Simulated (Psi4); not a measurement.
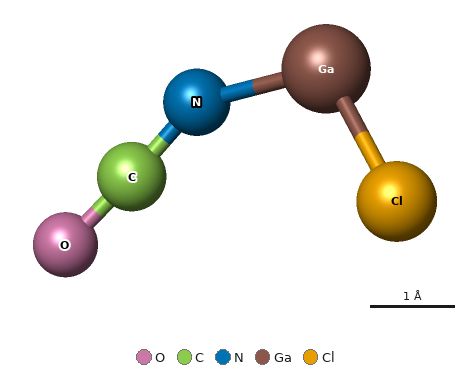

Fig. 1: The input geometry (ball-and-stick view, seen at a tilt). Sticks mark near contacts. Bond lengths as drawn: Cl–Ga 2.13 Å, C–N 1.20 Å, C–O 1.16 Å and Ga–N 1.82 Å.

**Run report: CClGaNO, single-point calculation**

CClGaNO, multiplicity 2, computed with CAM-B3LYP/def2-SVP, UKS (Psi4 1.11).

Input (job.in):
```
memory 1600 mb

molecule molecule1 {
  0 2
  O     -1.32318623    -4.96355464    -1.31657219
  C     -1.30731253    -2.80813302    -0.88363594
  N     -1.43014473    -0.57579955    -0.46846311
  Ga     0.46959694     2.12480805     0.52099749
  Cl     4.34145680     1.31260377     1.28085637
  units bohr
  symmetry c1
}

set basis def2-SVP
set reference uks

energy_value, wavefunction = energy('cam-b3lyp', return_wfn=True)
print_variables()
```

Hardware: 1 thread of AMD EPYC (Zen 5), 32 GiB of memory available, shared host.

Run as:
```bash
psi4 -i job.in -o job.out -n 1
```

What the program printed:
```
Psi4 1.11 release

   => Loading Basis Set <=

    Name: DEF2-SVP
    Role: ORBITAL
    Keyword: BASIS

         ---------------------------------------------------------
                                   SCF
                              UKS Reference
                        1 Threads,   1525 MiB Core
         ---------------------------------------------------------

  ==> Geometry <==

    Molecular point group: c1
    Full point group: C1

    Geometry (in Bohr), charge = 0, multiplicity = 2:

       Center              X                  Y                   Z               Mass
    ------------   -----------------  -----------------  -----------------  -----------------
         O           -2.195778394652    -5.451596933046    -1.607732727091    15.994914619570
         C           -2.179904694652    -3.296175313046    -1.174796477091    12.000000000000
         N           -2.302736894652    -1.063841843046    -0.759623647091    14.003074004430
         GA          -0.402995224652     1.636765756954     0.229836952909    68.925573500000
         CL           3.468864635348     0.824561476954     0.989695832909    34.968852682000

  Running in c1 symmetry.

  Rotational constants: A =      0.16818  B =      0.04949  C =      0.03824 [cm^-1]
  Rotational constants: A =   5041.77379  B =   1483.78297  C =   1146.39997 [MHz]
  Nuclear repulsion =  361.909104026714658

  Charge       = 0
  Multiplicity = 2
  Electrons    = 69
  Nalpha       = 35
  Nbeta        = 34

  ==> Algorithm <==

  SCF Algorithm Type is DF.
  DIIS enabled.
  MOM disabled.
  Fractional occupation disabled.
  Guess Type is SAD.
  Energy threshold   = 1.00e-06
  Density threshold  = 1.00e-06
  Integral threshold = 1.00e-12

  ==> Primary Basis <==

  Basis Set: DEF2-SVP
    Blend: DEF2-SVP
    Number of shells: 38
    Number of basis functions: 92
    Number of Cartesian functions: 99
    Spherical Harmonics?: true
    Max angular momentum: 2

  ==> DFT Potential <==

   => LibXC <=

    Version 7.1.2

   => Composite Functional: CAM-B3LYP <=

    CAM-B3LYP Hyb-GGA Exchange-Correlation Functional

    Deriv               =              1
    GGA                 =           TRUE
    Meta                =          FALSE

    Exchange Hybrid     =           TRUE
    MP2 Hybrid          =          FALSE

   => Exchange Functionals <=

    0.3500         Becke 88 [omega = 0.3300]
    0.4600   Short-range recipe for B88 functional - erf [omega = 0.3300]

   => Exact (HF) Exchange <=

    0.4600            HF,LR [omega = 0.3300]
    0.1900               HF

   => Correlation Functionals <=

    0.1900   Vosko, Wilk & Nusair (VWN5)
    0.8100   Lee, Yang & Parr

   => LibXC Density Thresholds  <==

    XC_HYB_GGA_XC_CAM_B3LYP:  1.00E-14

   => Molecular Quadrature <=

    Radial Scheme          =       TREUTLER
    Pruning Scheme         =           NONE
    Nuclear Scheme         =       TREUTLER

    Blocking Scheme        =         OCTREE
    BS radius alpha        =              1
    Pruning alpha          =              1
    Radial Points          =             75
    Spherical Points       =            302
    Total Points           =         107991
    Total Blocks           =            899
    Max Points             =            254
    Max Functions          =             89
    Weights Tolerance      =       1.00E-15

   => Loading Basis Set <=

    Name: (DEF2-SVP AUX)
    Role: JKFIT
    Keyword: DF_BASIS_SCF

  ==> Integral Setup <==

  DFHelper Memory: AOs need 0.114 GiB; user supplied 0.922 GiB.
  SCF_SUBTYPE=INCORE selected. In-core MEM_DF algorithm will be used.
  Using in-core AOs.

  ==> MemDFJK: Density-Fitted J/K Matrices <==

    J tasked:                   Yes
    K tasked:                   Yes
    wK tasked:                  Yes
    Omega:                3.300E-01
    Memory [MiB]:               944
    Algorithm:                 Core
    Schwarz Cutoff:           1E-12
    Mask sparsity (%):       7.3724
    Fitting Condition:        1E-10

   => Auxiliary Basis Set <=

  Basis Set: (DEF2-SVP AUX)
    Blend: DEF2-UNIVERSAL-JKFIT
    Number of shells: 173
    Number of basis functions: 623
    Number of Cartesian functions: 801
    Spherical Harmonics?: true
    Max angular momentum: 5

  Cached 100.0% of DFT collocation blocks in 0.195 [GiB].

  Minimum eigenvalue in the overlap matrix is 2.9530435185E-03.
  Reciprocal condition number of the overlap matrix is 6.9787718300E-04.
    Using symmetric orthogonalization.

  ==> Pre-Iterations <==

  SCF Guess: Superposition of Atomic Densities via on-the-fly atomic UHF (no occupation information).

   -------------------------
    Irrep   Nso     Nmo
   -------------------------
     A         92      92
   -------------------------
    Total      92      92
   -------------------------

  ==> Iterations <==

                           Total Energy        Delta E     RMS |[F,P]|

   @DF-UKS iter SAD: -2548.81746150003710   -2.54882e+03   0.00000e+00
   @DF-UKS iter   1: -2550.84345300905716   -2.02599e+00   2.78611e-02 DIIS/ADIIS
   @DF-UKS iter   2: -2516.75115332774430    3.40923e+01   1.12296e-01 ADIIS
   @DF-UKS iter   3: -2551.33452640482938   -3.45834e+01   2.92054e-02 DIIS/ADIIS
   @DF-UKS iter   4: -2552.71860636989595   -1.38408e+00   2.20567e-03 DIIS/ADIIS
   @DF-UKS iter   5: -2552.72840032301929   -9.79395e-03   1.51024e-03 DIIS/ADIIS
   @DF-UKS iter   6: -2552.73568387959631   -7.28356e-03   3.30136e-04 DIIS/ADIIS
   @DF-UKS iter   7: -2552.73616281418026   -4.78935e-04   1.74161e-04 DIIS/ADIIS
   @DF-UKS iter   8: -2552.73636878381194   -2.05970e-04   6.96923e-05 DIIS
   @DF-UKS iter   9: -2552.73642189238035   -5.31086e-05   2.41537e-05 DIIS
   @DF-UKS iter  10: -2552.73643824898045   -1.63566e-05   8.31516e-06 DIIS
   @DF-UKS iter  11: -2552.73643935108657   -1.10211e-06   2.65561e-06 DIIS
   @DF-UKS iter  12: -2552.73643944065998   -8.95734e-08   8.49508e-07 DIIS
  Energy and wave function converged.

  ==> Post-Iterations <==

   Electrons on quadrature grid:
      Nalpha   =   35.0000020400 ; deviation = 2.040e-06
      Nbeta    =   34.0000020372 ; deviation = 2.037e-06
      Ntotal   =   69.0000040772 ; deviation = 4.077e-06

   @Spin Contamination Metric:   2.531470226E-03
   @S^2 Expected:                7.500000000E-01
   @S^2 Observed:                7.525314702E-01
   @S   Expected:                5.000000000E-01
   @S   Observed:                5.000000000E-01

    Orbital Energies [Eh]
    ---------------------

    Alpha Occupied:

       1A   -372.644830     2A   -101.574197     3A    -46.022532
       4A    -40.790060     5A    -40.788219     6A    -40.787114
       7A    -19.256236     8A    -14.417321     9A    -10.406625
      10A     -9.529449    11A     -7.297871    12A     -7.290938
      13A     -7.290390    14A     -5.625520    15A     -3.915539
      16A     -3.910650    17A     -3.907610    18A     -1.180043
      19A     -1.014738    20A     -0.975795    21A     -0.964699
      22A     -0.962783    23A     -0.961448    24A     -0.957904
      25A     -0.888301    26A     -0.628195    27A     -0.570445
      28A     -0.539636    29A     -0.537290    30A     -0.483356
      31A     -0.405290    32A     -0.403331    33A     -0.369865
      34A     -0.367824    35A     -0.307981

    Alpha Virtual:

      36A     -0.034024    37A      0.056949    38A      0.077462
      39A      0.096089    40A      0.125558    41A      0.154125
      42A      0.209475    43A      0.278708    44A      0.284445
      45A      0.339409    46A      0.375980    47A      0.380191
      48A      0.430289    49A      0.458990    50A      0.496645
      51A      0.533880    52A      0.542027    53A      0.655325
      54A      0.662689    55A      0.726234    56A      0.846783
      57A      0.848538    58A      0.858891    59A      0.867394
      60A      0.878422    61A      0.950227    62A      0.963541
      63A      0.982383    64A      1.039330    65A      1.042872
      66A      1.052583    67A      1.123666    68A      1.149356
      69A      1.193435    70A      1.264944    71A      1.323708
      72A      1.619593    73A      1.622869    74A      1.643400
      75A      1.643791    76A      1.728016    77A      2.056356
      78A      2.062554    79A      2.080903    80A      2.109032
      81A      2.182008    82A      2.297920    83A      2.372298
      84A      2.605934    85A      2.714289    86A      2.725287
      87A      2.756725    88A      2.851678    89A      3.383727
      90A      3.486407    91A      3.536874    92A      3.867829

    Beta Occupied:

       1A   -372.643358     2A   -101.572794     3A    -46.021509
       4A    -40.789571     5A    -40.787072     6A    -40.786012
       7A    -19.256425     8A    -14.414166     9A    -10.406206
      10A     -9.528053    11A     -7.293980    12A     -7.290130
      13A     -7.289112    14A     -5.622640    15A     -3.912980
      16A     -3.908126    17A     -3.905657    18A     -1.180177
      19A     -1.011170    20A     -0.971735    21A     -0.961739
      22A     -0.959512    23A     -0.957321    24A     -0.954785
      25A     -0.879831    26A     -0.614199    27A     -0.568964
      28A     -0.539426    29A     -0.535693    30A     -0.462712
      31A     -0.400446    32A     -0.397067    33A     -0.367887
      34A     -0.365185

    Beta Virtual:

      35A     -0.109135    36A     -0.016852    37A      0.064831
      38A      0.083642    39A      0.105540    40A      0.128008
      41A      0.162173    42A      0.212649    43A      0.290465
      44A      0.293972    45A      0.348769    46A      0.395076
      47A      0.401020    48A      0.437013    49A      0.461117
      50A      0.505368    51A      0.538588    52A      0.545279
      53A      0.661682    54A      0.671598    55A      0.729776
      56A      0.852497    57A      0.852523    58A      0.862493
      59A      0.872637    60A      0.885484    61A      0.953293
      62A      0.973573    63A      0.988127    64A      1.042211
      65A      1.046334    66A      1.055641    67A      1.128265
      68A      1.150043    69A      1.195760    70A      1.267913
      71A      1.330670    72A      1.620084    73A      1.623460
      74A      1.643517    75A      1.645892    76A      1.731286
      77A      2.068571    78A      2.069361    79A      2.087328
      80A      2.120546    81A      2.191514    82A      2.302395
      83A      2.376798    84A      2.609514    85A      2.714552
      86A      2.724807    87A      2.759909    88A      2.855624
      89A      3.386933    90A      3.487364    91A      3.538651
      92A      3.868581

    Final Occupation by Irrep:
              A
    DOCC [    34 ]
    SOCC [     1 ]
    NA   [    35 ]
    NB   [    34 ]

  @DF-UKS Final Energy: -2552.73643944065998

   => Energetics <=

    Nuclear Repulsion Energy =            361.9091040267146582
    One-Electron Energy =               -4267.6898850206134739
    Two-Electron Energy =                1448.7698632114500015
    DFT Exchange-Correlation Energy =     -95.7255216582117896
    Empirical Dispersion Energy =           0.0000000000000000
    VV10 Nonlocal Energy =                  0.0000000000000000
    Total Energy =                      -2552.7364394406604333

  UHF NO Occupations:
  HONO-2 :   33  A 1.9998231
  HONO-1 :   34  A 1.9991781
  HONO-0 :   35  A 1.0000000
  LUNO+0 :   36  A 0.0008219
  LUNO+1 :   37  A 0.0001769
  LUNO+2 :   38  A 0.0001400
  LUNO+3 :   39  A 0.0000358

Computation Completed

Properties will be evaluated at   0.000000,   0.000000,   0.000000 [a0]

Properties computed using the SCF density matrix

 Multipole Moments:

 ------------------------------------------------------------------------------------
     Multipole            Electronic (a.u.)      Nuclear  (a.u.)        Total (a.u.)
 ------------------------------------------------------------------------------------

 L = 1.  Multiply by 2.5417464519 to convert [e a0] to [Debye]
 Dipole X            :          0.0815864           -0.2869668           -0.2053803
 Dipole Y            :          7.0276121           -6.0794367            0.9481754
 Dipole Z            :          1.4180589           -1.2782315            0.1398273
 Magnitude           :                                                    0.9801885

 ------------------------------------------------------------------------------------

	total time  =          6 seconds =       0.10 minutes

  Variable Map:
  ----------------------------------------------------------------------------
  "CURRENT ENERGY"              =>   -2552.736439440660
  "CURRENT REFERENCE ENERGY"    =>   -2552.736439440660
  "DD SOLVATION ENERGY"         =>       0.000000000000
  "DFT FUNCTIONAL TOTAL ENERGY" =>   -2552.736439440660
  "DFT TOTAL ENERGY"            =>   -2552.736439440660
  "DFT VV10 ENERGY"             =>       0.000000000000
  "DFT XC ENERGY"               =>     -95.725521658212
  "GRID ELECTRONS ALPHA"        =>      35.000002040027
  "GRID ELECTRONS BETA"         =>      34.000002037215
  "GRID ELECTRONS TOTAL"        =>      69.000004077243
  "NUCLEAR REPULSION ENERGY"    =>     361.909104026715
  "ONE-ELECTRON ENERGY"         =>   -4267.689885020613
  "PCM POLARIZATION ENERGY"     =>       0.000000000000
  "PE ENERGY"                   =>       0.000000000000
  "SCF ITERATION ENERGY"        =>   -2552.736439440660
  "SCF ITERATIONS"              =>      12.000000000000
  "SCF TOTAL ENERGY"            =>   -2552.736439440660
  "TWO-ELECTRON ENERGY"         =>    1448.769863211450
  "XC GRID RADIAL POINTS"       =>      75.000000000000
  "XC GRID SPHERICAL POINTS"    =>     302.000000000000
  "XC GRID TOTAL POINTS"        =>  107991.000000000000

  Array Variable Map:
  ----------------------------------------------------------------------------
  "CURRENT DIPOLE"              =>      -0.205380320594 ... 0.139827348538 1 by 3
  "SCF DIPOLE"                  =>      -0.205380320594 ... 0.139827348538 1 by 3
  "SCF TOTAL ENERGIES"          =>   -2548.817461500037 ... -2552.736439440660 1 by 13

    Psi4 run time: 0:00:06.13
```

Key numbers:

```json
{"quantity": "outcome", "value": "converged"}
{"quantity": "total energy", "value": "−2552.736439 hartree"}
{"quantity": "basis functions", "value": "92"}
{"quantity": "⟨S²⟩", "value": "0.753"}
{"quantity": "dipole moment", "value": "2.49 D"}
{"quantity": "wall time", "value": "6.9 s"}
{"quantity": "peak memory", "value": "0.54 GiB"}
```
